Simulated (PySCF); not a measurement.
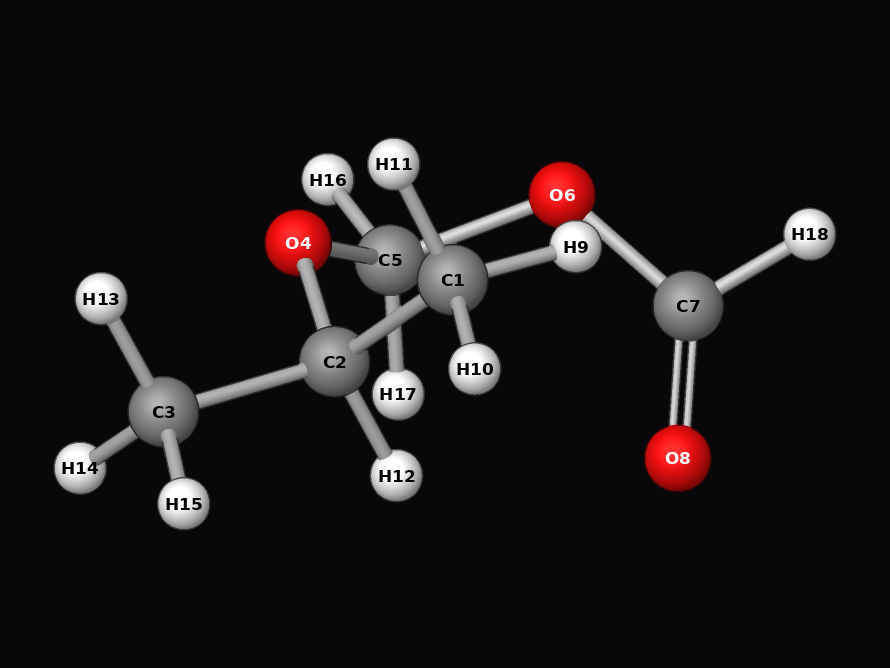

The questions are on isotropic NMR shieldings of the C atoms. Geometry: an end point of a reaction path computed with GFN2-xTB. Properties computed with GIAO PBE0/pcSseg-1 NMR shielding, non-relativistic, gas phase (PySCF 2.14.0).

Q: Which C atom is the most shielded (lowest chemical shift)?

A: C1 (161.4 ppm).

Q: Which C atom is the least shielded (highest chemical shift)?

A: C7 (19.6 ppm).

Q: How wide is the range of C shifts?

A: 141.8 ppm.

List the isotropic NMR shieldings of the C atoms.

| atom | σ (ppm) |
| --- | --- |
| C1 | 161.4 |
| C2 | 107.4 |
| C3 | 160.7 |
| C5 | 97.1 |
| C7 | 19.6 |

The PBE0/pcSseg-1 NMR shielding run behind this (18 atoms in its input) took 27 s on one thread of Arm Neoverse V2, with a peak memory of 0.92 GiB. The host was shared, so the time is rough.
